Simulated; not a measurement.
**Lattice dynamics of (NaI)2(PbTe)2 [001] superlattice, started as rocksalt type**

How does (NaI)2(PbTe)2 [001] superlattice, started as rocksalt type vibrate, and is this structure a minimum?

Calculated with an electronic-structure code; DFT LDA, scalar-relativistic, plane waves, PAW.

The structure was built from a prototype and need not be the compound's stable phase.

**1. Starting point**

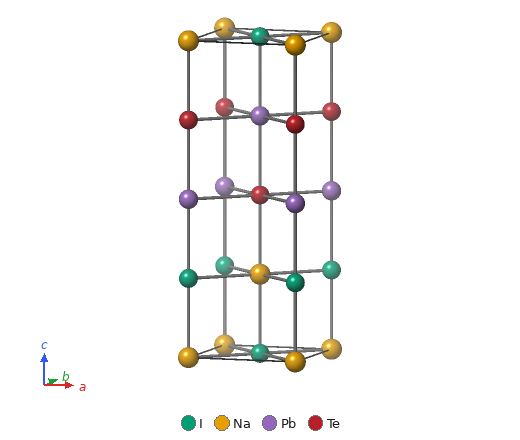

Start, viewed slightly off an axis; iodine teal, sodium orange, lead purple, tellurium red. Some periodic images of atoms are drawn too.

**2. Relaxation**

Harmonic phonons are second derivatives at a point where the forces vanish, and they are wanted at zero stress, so atoms and cell are relaxed first.

Contents of input.yaml:

```yaml
crystal:
  lattice:
    - [3.2325, 3.2325, 0.0]
    - [-3.2325, 3.2325, 0.0]
    - [0.0, 0.0, 12.93]
  atoms:
    - { symbol: I, position: [0.5, 0.5, 0.0] }
    - { symbol: I, position: [0.0, 0.0, 0.25] }
    - { symbol: Na, position: [0.0, 0.0, 0.0] }
    - { symbol: Na, position: [0.5, 0.5, 0.25] }
    - { symbol: Pb, position: [0.0, 0.0, 0.5] }
    - { symbol: Pb, position: [0.5, 0.5, 0.75] }
    - { symbol: Te, position: [0.5, 0.5, 0.5] }
    - { symbol: Te, position: [0.0, 0.0, 0.75] }
kpoints:
  mp_grid: { grid: [6, 6, 2] }
hamiltonian:
  xc: lda
scf:
  occupations: { method: gaussian, width: 0.02 }
output:
  forces: true
  stress: true
  eigenvalues: true
relax:
  adjacent_minimum: "off"
  f_tol: 0.005
  max_steps: 80
  cell: { stress_tol: 0.05 }
```

Run with:

```bash
> dft run input.yaml --threads 4 --pin off --max-ram 14336MiB --backend cpu --events-out ev --progress --plain --runs-dir out
```

Numbers of over 12 decimals in the logs are rounded to 6 here.

The log of the run:

```text
Engine: dft, aarch64-unknown-linux-gnu
Pseudopotentials: kind: paw
Pseudopotential: I, paw, valence charge 17, recommended cutoff 420 eV (normal), I.paw
Pseudopotential: Na, paw, valence charge 9, recommended cutoff 420 eV (normal), Na.paw
Pseudopotential: Pb, paw, valence charge 14, recommended cutoff 420 eV (normal), Pb.paw
Pseudopotential: Te, paw, valence charge 16, recommended cutoff 420 eV (normal), Te.paw
Functional definition: SPW92
  exchange = slater_x
  correlation = pw_c
Crystal: 8 atoms, lattice volume = 270.213 Å³
Basis set: ecut = 420 eV, 5323 PW (Γ)
Bands: 68, of which v1, the nominal top of the filled ones, is band 56 counted from 1 (55 counted from 0)
Symmetry: 16 space group operations
Space group: P4/nmm (ITA 129), of the structure as read, at distance tolerance 6.5e-5 Å
k-points: 20 of 72
Non-local potential: I, projectors of the file, l = 0: 2, l = 1: 2, l = 2: 2, l = 3: 2
Non-local potential: Na, projectors of the file, l = 0: 3, l = 1: 2, l = 2: 1
Non-local potential: Pb, projectors of the file, l = 0: 2, l = 1: 2, l = 2: 2, l = 3: 2
Non-local potential: Te, projectors of the file, l = 0: 2, l = 1: 2, l = 2: 2, l = 3: 2
PAW form: soft (Blöchl's): semilocal exchange-correlation on the pseudo side does not see the compensation charge
PAW frozen core: I, regenerated for the run's functional, and the local potential with it (the file was generated under x = pbe(κ = 0.804, μ = 0.219515), c = pbe(β = 0.066725))
PAW frozen core: Na, regenerated for the run's functional, and the local potential with it (the file was generated under x = pbe(κ = 0.804, μ = 0.219515), c = pbe(β = 0.066725))
PAW frozen core: Pb, regenerated for the run's functional, and the local potential with it (the file was generated under x = pbe(κ = 0.804, μ = 0.219515), c = pbe(β = 0.066725))
PAW frozen core: Te, regenerated for the run's functional, and the local potential with it (the file was generated under x = pbe(κ = 0.804, μ = 0.219515), c = pbe(β = 0.066725))
PAW one-centre angular grid: I, 590 points (default); XC on 64 Gauss nodes
PAW one-centre angular grid: Na, 110 points (default); XC on 64 Gauss nodes
PAW one-centre angular grid: Pb, 590 points (default); XC on 64 Gauss nodes
PAW one-centre angular grid: Te, 590 points (default); XC on 64 Gauss nodes
Initial density: superposition of atomic densities (neutral atoms: chi_scale 0, normalization atom), corrected by the library's trained network
Initial wavefunctions: pseudopotential atomic-orbital guess
Functional: x = slater, c = lda
SCF iter   1: F=—  HF=-54510.210130 eV  |F-HF|=—  |Δ(HF+E_count)|=         —  Δρ=5.21e-3  dr2=7.62e-2  ethr=1.77e-3  ⟨swp⟩=7.9  Hψ=5946  notcnv=0  defer=6
preconditioner: auto → Resta (q_TF=auto, 2.356 Å⁻¹)  ε∞=2.7  [insulator: Δε(μ)=1.353 eV  Ē_g=13.050 eV  σ=0.020 eV  W_gap=1.00  n_scr=56 (ndim 8)  ℏωp=16.9 eV  f_vac=0.045  D(μ)=0.00/eV (n_scr^D=0)  ε∞_Penn≈2.7]
SCF iter   2: F=—  HF=-54510.186646 eV  |F-HF|=—  |Δ(HF+E_count)|=   2.35e-2  Δρ=2.12e-3  dr2=7.11e-3  ethr=6.80e-5  ⟨swp⟩=3.0  Hψ=2959  notcnv=0  defer=108
SCF iter   3: F=—  HF=-54510.185407 eV  |F-HF|=—  |Δ(HF+E_count)|=   1.24e-3  Δρ=7.29e-4  dr2=1.08e-3  ethr=6.35e-6  ⟨swp⟩=2.2  Hψ=2038  notcnv=0  defer=108
SCF iter   4: F=—  HF=-54510.185360 eV  |F-HF|=—  |Δ(HF+E_count)|=   4.64e-5  Δρ=1.79e-4  dr2=1.14e-4  ethr=9.64e-7  ⟨swp⟩=2.0  Hψ=1388  notcnv=0  defer=108
SCF iter   5: F=—  HF=-54510.185359 eV  |F-HF|=—  |Δ(HF+E_count)|=   9.72e-7  Δρ=3.60e-5  dr2=5.05e-6  ethr=1.02e-7  ⟨swp⟩=2.0  Hψ=1860  notcnv=0  defer=108
SCF iter   6: F=—  HF=-54510.185443 eV  |F-HF|=—  |Δ(HF+E_count)|=   8.34e-5  Δρ=1.10e-5  dr2=3.60e-7  ethr=4.51e-9  ⟨swp⟩=2.0  Hψ=2113  notcnv=0  defer=108
SCF iter   7: F=-54510.185443 eV  HF=-54510.185443 eV  |F-HF|=1.17e-8  |Δ(HF+E_count)|=   3.41e-8  Δρ=2.46e-6  dr2=1.80e-8  ethr=8.93e-11  ⟨swp⟩=12.8  Hψ=7564  notcnv=0
SCF 1 converged in 7 iterations: F = -54510.185443 eV  dr2 = 1.80e-8
  greatest PAW one-centre occupation: 1.000 electrons in one spin orbital (limit 2), on the I atom at site 1 (counted from 0), in its partial waves of l = 2
relax step   1: F+E_penalty+E_count = -54510.18544282 eV  Δ(F+E_penalty+E_count) = +0.000e0 eV  max|allowed force component| = 5.409e-1 eV/Å  Δτ_max = 0.0000 Å  P = -1.549 GPa  Ω = 270.213 Å³  (7 SCF iters, dr2 threshold 1.00e-7 eV, accepted)
Crystal: 8 atoms, lattice volume = 255.830 Å³
Basis set: ecut = 420 eV, 5043 PW (Γ)
Initial density: handed on by an earlier stage of this run
Initial wavefunctions: those handed on with the density
iter 1 solved again at ethr=1.22e-4 eV; its pass at ethr=3.10e-3 eV (dr2=1.37e-1 eV) is discarded
SCF iter   1: F=—  HF=-54510.372004 eV  |F-HF|=—  |Δ(HF+E_count)|=         —  Δρ=3.51e-3  dr2=1.34e-1  ethr=1.22e-4  ⟨swp⟩=3.2  Hψ=7039  notcnv=0
preconditioner: auto → Resta (q_TF=auto, 2.377 Å⁻¹)  ε∞=2.7  [insulator: Δε(μ)=1.446 eV  Ē_g=13.203 eV  σ=0.020 eV  W_gap=1.00  n_scr=56 (ndim 8)  ℏωp=17.4 eV  f_vac=0.026  D(μ)=0.00/eV (n_scr^D=0)  ε∞_Penn≈2.7]
SCF iter   2: F=—  HF=-54510.342167 eV  |F-HF|=—  |Δ(HF+E_count)|=   2.98e-2  Δρ=1.83e-3  dr2=1.08e-2  ethr=1.19e-4  ⟨swp⟩=4.0  Hψ=2494  notcnv=0
SCF iter   3: F=—  HF=-54510.339222 eV  |F-HF|=—  |Δ(HF+E_count)|=   2.94e-3  Δρ=8.68e-4  dr2=2.76e-3  ethr=9.61e-6  ⟨swp⟩=2.1  Hψ=2404  notcnv=0  defer=52
SCF iter   4: F=—  HF=-54510.338436 eV  |F-HF|=—  |Δ(HF+E_count)|=   7.87e-4  Δρ=1.56e-4  dr2=1.08e-4  ethr=2.47e-6  ⟨swp⟩=2.2  Hψ=1754  notcnv=0  defer=52
SCF iter   5: F=—  HF=-54510.338493 eV  |F-HF|=—  |Δ(HF+E_count)|=   5.74e-5  Δρ=5.59e-5  dr2=7.21e-6  ethr=9.65e-8  ⟨swp⟩=2.0  Hψ=2399  notcnv=0  defer=52
SCF iter   6: F=-54510.338494 eV  HF=-54510.338494 eV  |F-HF|=1.81e-7  |Δ(HF+E_count)|=   8.24e-7  Δρ=1.28e-5  dr2=5.58e-7  ethr=7.14e-10  ⟨swp⟩=11.3  Hψ=7596  notcnv=0
SCF 2 converged in 6 iterations: F = -54510.338494 eV  dr2 = 5.58e-7
relax step   2: F+E_penalty+E_count = -54510.33849355 eV  Δ(F+E_penalty+E_count) = -1.531e-1 eV  max|allowed force component| = 1.613e-1 eV/Å  Δτ_max = 0.1636 Å  P = +0.319 GPa  Ω = 255.830 Å³  energy of the carried Pulay correction = +2.043e-3 eV  (6 SCF iters, dr2 threshold 8.00e-7 eV, accepted)
Crystal: 8 atoms, lattice volume = 257.789 Å³
Basis set: ecut = 420 eV, 5059 PW (Γ)
iter 1 solved again at ethr=6.06e-6 eV; its pass at ethr=3.10e-3 eV (dr2=6.79e-3 eV) is discarded
SCF iter   1: F=—  HF=-54510.349510 eV  |F-HF|=—  |Δ(HF+E_count)|=         —  Δρ=1.74e-3  dr2=6.73e-3  ethr=6.06e-6  ⟨swp⟩=2.9  Hψ=6343  notcnv=0
preconditioner: auto → Resta (q_TF=auto, 2.374 Å⁻¹)  ε∞=2.7  [insulator: Δε(μ)=1.445 eV  Ē_g=13.202 eV  σ=0.020 eV  W_gap=1.00  n_scr=56 (ndim 8)  ℏωp=17.3 eV  f_vac=0.027  D(μ)=0.00/eV (n_scr^D=0)  ε∞_Penn≈2.7]
SCF iter   2: F=—  HF=-54510.347524 eV  |F-HF|=—  |Δ(HF+E_count)|=   1.99e-3  Δρ=8.67e-4  dr2=1.35e-3  ethr=6.01e-6  ⟨swp⟩=2.8  Hψ=2284  notcnv=0
SCF iter   3: F=—  HF=-54510.347019 eV  |F-HF|=—  |Δ(HF+E_count)|=   5.06e-4  Δρ=1.98e-4  dr2=1.62e-4  ethr=1.21e-6  ⟨swp⟩=2.1  Hψ=2037  notcnv=0
SCF iter   4: F=—  HF=-54510.347051 eV  |F-HF|=—  |Δ(HF+E_count)|=   3.18e-5  Δρ=3.93e-5  dr2=6.21e-6  ethr=1.45e-7  ⟨swp⟩=2.0  Hψ=2149  notcnv=0
SCF iter   5: F=-54510.347050 eV  HF=-54510.347050 eV  |F-HF|=2.91e-8  |Δ(HF+E_count)|=   2.49e-7  Δρ=1.42e-5  dr2=5.38e-7  ethr=7.14e-10  ⟨swp⟩=8.8  Hψ=6725  notcnv=0
SCF 3 converged in 5 iterations: F = -54510.347050 eV  dr2 = 5.38e-7
relax step   3: F+E_penalty+E_count = -54510.34705035 eV  Δ(F+E_penalty+E_count) = -8.557e-3 eV  max|allowed force component| = 6.014e-2 eV/Å  Δτ_max = 0.0375 Å  P = -0.163 GPa  Ω = 257.789 Å³  energy of the carried Pulay correction = +1.758e-3 eV  (5 SCF iters, dr2 threshold 8.00e-7 eV, accepted)
[...]
relax step   4: F+E_penalty+E_count = -54510.34901920 eV  Δ(F+E_penalty+E_count) = -1.969e-3 eV  max|allowed force component| = 1.418e-2 eV/Å  Δτ_max = 0.0075 Å  P = -0.018 GPa  Ω = 256.893 Å³  energy of the carried Pulay correction = +1.888e-3 eV  (5 SCF iters, dr2 threshold 3.59e-7 eV, accepted)
[...]
relax step   5: F+E_penalty+E_count = -54510.34923495 eV  Δ(F+E_penalty+E_count) = -2.157e-4 eV  max|allowed force component| = 1.564e-3 eV/Å  Δτ_max = 0.0088 Å  P = -0.006 GPa  Ω = 256.801 Å³  energy of the carried Pulay correction = +1.901e-3 eV  (6 SCF iters, dr2 threshold 1.39e-8 eV, accepted)
Initial wavefunctions: pseudopotential atomic-orbital guess (no wavefunctions were taken with the density)
iter 1 solved again at ethr=4.46e-8 eV; its pass at ethr=3.10e-3 eV (dr2=4.99e-5 eV) is discarded
SCF iter   1: F=—  HF=-54510.347351 eV  |F-HF|=—  |Δ(HF+E_count)|=         —  Δρ=5.06e-5  dr2=1.12e-6  ethr=4.46e-8  ⟨swp⟩=4.5  Hψ=11042  notcnv=0
preconditioner: auto → Resta (q_TF=auto, 2.376 Å⁻¹)  ε∞=2.7  [insulator: Δε(μ)=1.439 eV  Ē_g=13.219 eV  σ=0.020 eV  W_gap=1.00  n_scr=56 (ndim 8)  ℏωp=17.3 eV  f_vac=0.027  D(μ)=0.00/eV (n_scr^D=0)  ε∞_Penn≈2.7]
SCF iter   2: F=—  HF=-54510.347358 eV  |F-HF|=—  |Δ(HF+E_count)|=   6.74e-6  Δρ=2.44e-5  dr2=2.53e-7  ethr=1.00e-9  ⟨swp⟩=2.0  Hψ=2290  notcnv=0
SCF iter   3: F=—  HF=-54510.347358 eV  |F-HF|=—  |Δ(HF+E_count)|=   4.72e-9  Δρ=4.32e-6  dr2=1.11e-8  ethr=2.26e-10  ⟨swp⟩=2.5  Hψ=2311  notcnv=0
SCF iter   4: F=—  HF=-54510.347358 eV  |F-HF|=—  |Δ(HF+E_count)|=  2.33e-10  Δρ=3.73e-7  dr2=3.81e-10  ethr=9.88e-12  ⟨swp⟩=2.1  Hψ=1719  notcnv=0
SCF iter   5: F=-54510.347358 eV  HF=-54510.347358 eV  |F-HF|=2.91e-11  |Δ(HF+E_count)|=  1.31e-10  Δρ=8.51e-8  dr2=2.51e-11  ethr=1.00e-12  ⟨swp⟩=7.2  Hψ=5991  notcnv=0
SCF 6 converged in 5 iterations: F = -54510.347358 eV  dr2 = 2.51e-11
relax step   6: F+E_penalty+E_count = -54510.34735767 eV  Δ(F+E_penalty+E_count) = +1.877e-3 eV  max|allowed force component| = 1.546e-3 eV/Å  Δτ_max = 0.0000 Å  P = -0.007 GPa  Ω = 256.801 Å³  stress off target by 9.61e-3 GPa  SCF on the basis re-selected at this cell (its energy is not comparable with the rows above)  (5 SCF iters)
basis re-selected at this cell: Δ(F+E_penalty+E_count) = +1.877e-3 eV, ΔP = -0.001 GPa vs the last step (what re-selecting the basis moved, of the pressure what is left beyond the Pulay correction that the steps carried, after the strain that the cell walked since its last selection, with what the two solves' SCF thresholds leave and, on support functions, any second-order correction that the steps lacked; it is no m [...]
SCF converged after 5 iterations
Free energy (F): -54510.347358 eV
Harris-Foulkes:  -54510.347358 eV  (|F-HF|=2.91e-11)
Internal energy: -54510.347358 eV  (E = F + TS)
E sigma→0 (E₀):  -54510.347358 eV
Fermi energy:    7.446983 eV
--- Per-component energies (eV) ---
  E_band       = -1842.853367
  E_kinetic    = 1564.684593
  E_local      = -11419.979777  (includes V_loc(G=0)·N_el)
  E_nonlocal   = 161.694906
  E_hartree    = 5521.807255
  E_xc         = -1019.786312
  E_vxc        = -836.963533  (∫ρ·V_xc dr)
  E_paw        = -39032.920799  (= ΣΔE_a)
  E_vpaw       = -2355.903974  (= ΣTr[D̂ρ^β])
  E_aug_tail   = -0.000133  (compensation charges beyond the density's cutoff)
  E_ewald      = -10288.893196
  E_core_change = 3.046105  (= ΣΔE_core)
  E_smearing   = -0.000000  (= −TS)
  E_closure    = 0.000000  (closes the sum)
  Σ components = -54510.347358   (vs F -54510.347358, Δ=0.00e0)
--- Forces (eV/Å), atoms counted from 1 ---
  atom   1  I     -0.00000000    -0.00000000     0.00070124
  atom   2  I     -0.00000000    -0.00000000    -0.00070124
  atom   3  Na     0.00000000     0.00000000     0.00154583
  atom   4  Na     0.00000000     0.00000000    -0.00154583
  atom   5  Pb     0.00000000    -0.00000000     0.00011933
  atom   6  Pb     0.00000000    -0.00000000    -0.00011933
  atom   7  Te    -0.00000000     0.00000000     0.00061816
  atom   8  Te    -0.00000000     0.00000000    -0.00061816
  max |Σ_I F_I| component: 5.90e-26 eV/Å
--- Stress (GPa, compression-positive) ---
       -0.009610       0.000000       0.000000
        0.000000      -0.009610       0.000000
        0.000000       0.000000      -0.000950
  P = ⅓ Tr σ = -0.0067 GPa (-0.067 kbar)
--- Band table (eV; the first three rows and the last of 20) ---
  k-point 0: bands = [... 52 lower, 4.8828, 5.4693, 5.4693, 5.8999, 9.5298, 9.5349, 10.3553, 10.4389, ... 8 higher]
  k-point 1: bands = [... 52 lower, 5.3259, 5.3259, 5.6570, 5.7543, 8.8830, 9.4364, 10.4428, 10.6590, ... 8 higher]
  k-point 2: bands = [... 52 lower, 4.9710, 5.5956, 5.8234, 5.9127, 9.3815, 9.9691, 10.2327, 10.4093, ... 8 higher]
  k-point 19: bands = [... 52 lower, 4.1979, 4.1979, 5.5555, 5.5555, 9.2313, 9.2313, 10.7347, 10.7347, ... 8 higher]
--- Relaxed structure (5 steps of the walk, 5 accepted, 1 SCFs on fresh bases) ---
  F+E_penalty+E_count = -54510.34735767 eV   max|allowed force component| = 1.546e-3 eV/Å   (the final SCF, on the basis selected at the relaxed cell)
  cell:  # Å, volume = 256.8005 Å³
    - [3.173926, 3.173926, 0.0]
    - [-3.173926, 3.173926, 0.0]
    - [0.0, 0.0, 12.745951]
  atoms:
    - { symbol: I, position: [0.500000, 0.500000, 0.00376873] }
    - { symbol: I, position: [0, 0, 0.246231] }
    - { symbol: Na, position: [0, 0, 0.000841933] }
    - { symbol: Na, position: [0.500000, 0.500000, 0.249158] }
    - { symbol: Pb, position: [0, 0, 0.511556] }
    - { symbol: Pb, position: [0.500000, 0.500000, 0.738444] }
    - { symbol: Te, position: [0.500000, 0.500000, 0.496925] }
    - { symbol: Te, position: [0, 0, 0.753075] }
```

It took 27 s on 4 threads of Arm Neoverse V2, shared host; peak memory 0.89 GiB.

Relaxation path:

```tsv
step	energy less that of the first step (eV)	largest force component (eV/Å)	pressure (GPa)	volume (Å³)
1	0.0000	0.5409	-1.55	270.21
2	-0.1531	0.1613	0.32	255.83
3	-0.1616	0.0601	-0.16	257.79
4	-0.1636	0.0142	-0.02	256.89
5	-0.1638	0.0016	-0.01	256.80
6*	-0.1619	0.0015	-0.01	256.80
```

Relaxation steps marked * repeat the geometry before them on a plane-wave basis chosen anew for their cell, so energy and pressure can jump there.

Forces are held to the 16 operations that the run works with; a distortion that breaks them can't arise in this run.

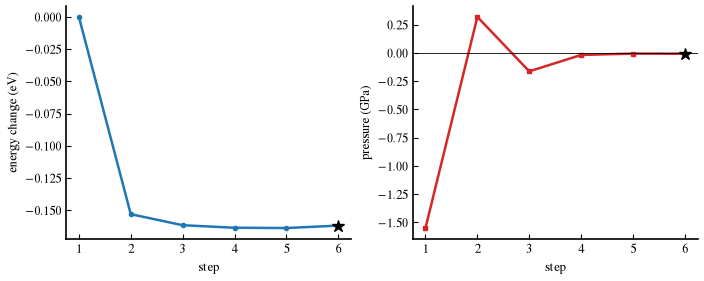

Energy and pressure along the relaxation. Stars mark steps on a basis chosen anew.

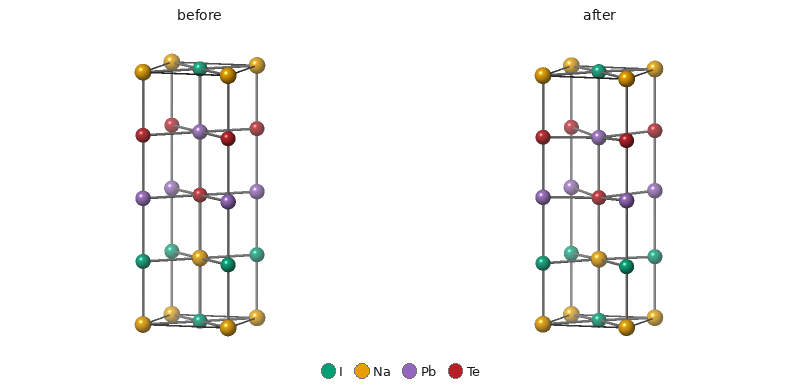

Before and after, at one scale.

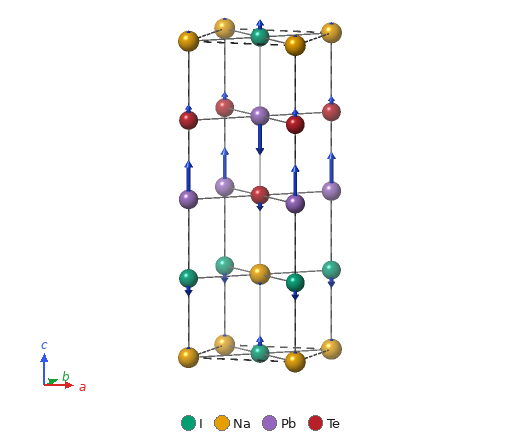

Displacements in the relaxation, exaggerated, measured against the changing cell; the longest in the cell stands for 0.15 Å. Some periodic images of atoms are drawn too.

```tsv
conventional cell, symmetrised	before	after	change
a (Å)	4.571	4.489	-1.8 %
b (Å)	4.571	4.489	-1.8 %
c (Å)	12.930	12.746	-1.4 %
volume (Å³/atom)	33.78	32.10	-5.0 %
```

The atoms that moved most (Å, as changes of fractional coordinates times the final cell):

```tsv
atom	dx	dy	dz	length
Pb6	0.000	0.000	-0.147	0.147
Pb5	0.000	0.000	0.147	0.147
I1	0.000	0.000	0.048	0.048
I2	0.000	0.000	-0.048	0.048
Te7	0.000	0.000	-0.039	0.039
Te8	0.000	0.000	0.039	0.039
Na3	0.000	0.000	0.011	0.011
Na4	0.000	0.000	-0.011	0.011
```

This step gave:

```
pressure           : -0.006723 GPa
gap on the k-mesh  : 1.439 eV
volume per atom    : 32.10 Å³
direct gap on mesh : 1.468 eV
```

In this step the volume went from 33.78 to 32.10 Å³/atom.

**3. Relaxing to small forces for the phonons**

Phonons need a cell at rest on their own settings, so the relaxation is repeated with tight tolerances on forces and stress on the k mesh and occupations of the first response run.

Contents of input.yaml:

```yaml
crystal:
  lattice:
    - [3.1739261469, 3.1739261469, 0.0]
    - [-3.1739261469, 3.1739261469, 0.0]
    - [0.0, 0.0, 12.7459508392]
  atoms:
    - { symbol: I, position: [0.5, 0.5, 0.0037687315] }
    - { symbol: I, position: [0.0, 0.0, 0.2462312685] }
    - { symbol: Na, position: [0.0, 0.0, 0.0008419331] }
    - { symbol: Na, position: [0.5, 0.5, 0.2491580669] }
    - { symbol: Pb, position: [0.0, 0.0, 0.5115558555] }
    - { symbol: Pb, position: [0.5, 0.5, 0.7384441445] }
    - { symbol: Te, position: [0.5, 0.5, 0.4969246793] }
    - { symbol: Te, position: [0.0, 0.0, 0.7530753207] }
kpoints:
  mp_grid: { grid: [8, 8, 2] }
hamiltonian:
  xc: lda
scf:
  occupations: { method: fixed }
output:
  forces: true
  stress: true
  eigenvalues: true
relax:
  adjacent_minimum: "off"
  f_tol: 0.001
  max_steps: 60
  cell: { stress_tol: 0.01 }
```

The log of the run:

```text
[...]
Crystal: 8 atoms, lattice volume = 256.801 Å³
Basis set: ecut = 420 eV, 5051 PW (Γ)
Bands: 68, of which v1, the nominal top of the filled ones, is band 56 counted from 1 (55 counted from 0)
Symmetry: 16 space group operations
[...]
k-points: 30 of 128
[...]
- [3.174350, 3.174350, 0]
    - [-3.174350, 3.174350, 0]
    - [0, 0, 12.744640]
  atoms:
    - { symbol: I, position: [0.5, 0.5, 0.0038158] }
    - { symbol: I, position: [0, 0, 0.246184] }
    - { symbol: Na, position: [0, 0, 0.000848521] }
    - { symbol: Na, position: [0.5, 0.5, 0.249151] }
    - { symbol: Pb, position: [0, 0, 0.511535] }
    - { symbol: Pb, position: [0.5, 0.5, 0.738465] }
    - { symbol: Te, position: [0.5, 0.5, 0.497024] }
    - { symbol: Te, position: [0, 0, 0.752976] }
[key lines of the parts left out:]
SCF converged after 4 iterations
Free energy (F): -54510.343982 eV
Fermi energy:    6.892370 eV
P = ⅓ Tr σ = -0.0004 GPa (-0.004 kbar)
```

Elapsed: 25 s, on 4 threads; peak memory 0.93 GiB; 98 s of CPU time.

Little changed from the start: no atom moved by 0.005 Å and no cell edge by 0.1 %.

Numbers from this step:

```
pressure           : -3.87e-4 GPa
gap on the k-mesh  : 1.272 eV
volume per atom    : 32.11 Å³
direct gap on mesh : 1.389 eV
```

The largest force component left is 0.22 meV/Å and the pressure is 0.000 GPa, within the tolerances set. The cell now holds 32.11 Å³/atom.

[end of part 1 of 2]

[Logs are printed without paths, hosts, clocks, repeated set-up lines and the standing remarks that a program may print on its own settings, such as how far it seeks lower states.]

[Hosts, paths, dates, database ids (printed as entryN), source tags and the programs' standing remarks are cut or masked in the printed files.]
